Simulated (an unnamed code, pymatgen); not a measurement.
## From a powder pattern to the unit cell

Radiation: Cu Kα (mean) X-rays, λ = 1.54184 Å. One phase. Its formula is V2NiS3. Its calculated density is 4.72 g/cm³.

Simulated with pymatgen: kinematic powder X-ray diffraction, neutral independent atoms without anomalous dispersion, Lorentz-polarisation factor of an unpolarised beam without monochromator; isotropic B of 1.22 Å² (Ni), 1.05 Å² (V) and 1.38 Å² (S). In this Laue class inequivalent planes fall at the same angle; a line is named by one strong member, which may differ between radiations. Listed are lines of intensity 0.1 or more between 0° and 55°.

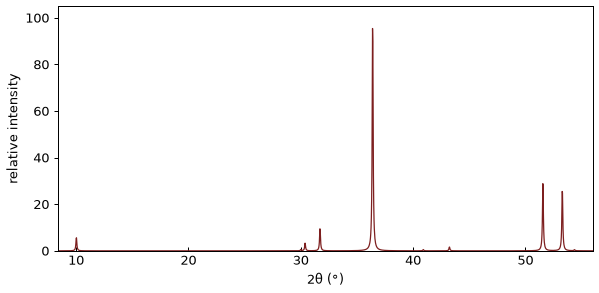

```csv
2θ (°),I
10.023,5.8
30.008,0.5
30.386,3.3
31.713,9.7
36.399,100.0
40.905,0.5
43.232,1.7
51.556,29.1
53.283,27.1
54.366,0.5
```

Find the lattice, the cell and the symmetry.

A cell with hexagonal axes accounts for every line: 1/d² = 4(h² + hk + k²)/(3a²) + l²/c². Least squares over the listed lines gives 4/(3a²) = 0.112772 and 1/c² = 0.012841 Å⁻².

| 2θ (°) | 1/d² obs | hkl | 1/d² calc |
| --- | --- | --- | --- |
| 10.023 | 0.01284 | 001 | 0.01284 |
| 30.008 | 0.11277 | 100 | 0.11277 |
| 30.386 | 0.11556 | 003 | 0.11557 |
| 31.713 | 0.12561 | 101 | 0.12561 |
| 36.399 | 0.16413 | 012 | 0.16413 |
| 40.905 | 0.20545 | 004 | 0.20545 |
| 43.232 | 0.22834 | 013 | 0.22834 |
| 51.556 | 0.31822 | 104 | 0.31822 |
| 53.283 | 0.33832 | 110 | 0.33832 |
| 54.366 | 0.35115 | 111 | 0.35116 |

Cell: a = 3.4385 Å, c = 8.8249 Å; volume 90.4 Å³.

In the true structure no condition holds for general hkl: the lattice is primitive. The space group sets no further condition on zones or rows. Absences alone leave P3, P-3, P312, P321, P3m1, P31m, P-31m, P-3m1, P6, P-6, P6/m, P622, P6mm, P-6m2, P-62m and P6/mmm; intensities must choose among them.

Z = ρV/(1.6605 M) = 4.72 × 90.4/(1.6605 × 256.77) = 1.00, so Z = 1.

Structure used (V₂NiS₃, P-3m1 (no. 164)):

```csv
site,atom,x,y,z
1a,Ni,0,0,0
2d,V,2/3,1/3,0.3199
1b,S,0,0,1/2
2d,S,2/3,1/3,0.8385
```

A made-up structure: cell and coordinates come from a PBE relaxation of a made-up starting structure.

What the underlying runs cost (V2NiS3), all on 4 threads of Arm Neoverse V1, shared host:

| program | run | level | atoms | k-mesh | cutoff | wall time |
| --- | --- | --- | --- | --- | --- | --- |
| pymatgen | X-ray powder pattern | – | – | – | – | 1.6 s |
| unnamed code | cell relaxation | PBE, spin-polarised | 6 | 8×8×3 | 420 eV | 57 s |

[Logs are printed without paths, hosts, clocks, repeated set-up lines and the standing remarks that a program may print on its own settings, such as how far it seeks lower states.]

[A formula made up here can match a known compound.]
